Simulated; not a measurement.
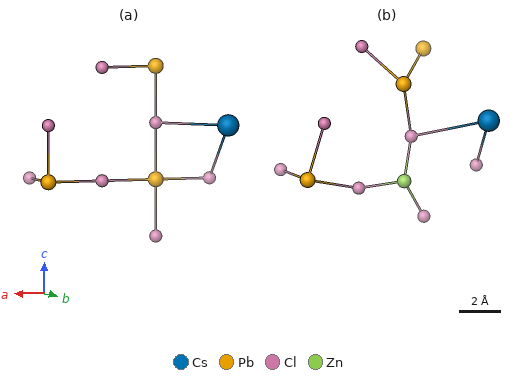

Left: perfect CsPbCl$_{3}$. Right: the same region with a pair of point defects, after relaxing the atoms in a supercell of 40 sites. The picture is a ball-and-stick view of the atoms within 5.4 Å of one point, in a slice 3.4 Å thick across the line of sight, seen from a free direction.

Level of theory: DFT, PBEsol, PAW, plane waves. (plane-wave cutoff 420 eV; k-point mesh 1 × 1 × 1; mesh shifted by (0.25, 0.25, 0.25); no spin polarisation) Fermi-Dirac smearing of 0.01 eV. The axes drawn are those of the host's conventional cell.

> Which defect is it?

A lead atom is replaced by zinc and an extra lead atom is put between the host's atoms (an interstitial), the two sites 4.0 Å apart.

The charge state of the cell is 0.

> What does the relaxation do around it?

In the host the Pb atom has 6 Cl at 2.81 Å; the Zn atom ends with 4 Cl at 2.27 to 2.29 Å. The Pb atom starts at a place that has, in the undisturbed host, about 2 Cs at 2.81 Å, 4 Cl at 2.81 Å around it and ends with 3 Cl at 2.76 to 3.03 Å, 1 Pb at 3.08 Å. Of the host's atoms, a lead atom moves furthest from its site, by 1.52 Å. The Zn atom itself moves about 0.63 Å from where it was put, the exact value depending on how a shift of the host is counted. The Pb atom itself moves about 2.99 Å from where it was put, the exact value depending on how a shift of the host is counted.

Run time: the PBEsol relaxation behind this (41 atoms in its input) needed 68 s of wall time on one NVIDIA GB300 GPU, with 8 threads of Arm Neoverse V2. The command was `dft run in.yaml --threads 8 --pin off --max-ram 118750MiB --runs-dir r --events-out ev --progress --plain --backend cuda --devices 0,`. The machine was shared, and the program was a development build.
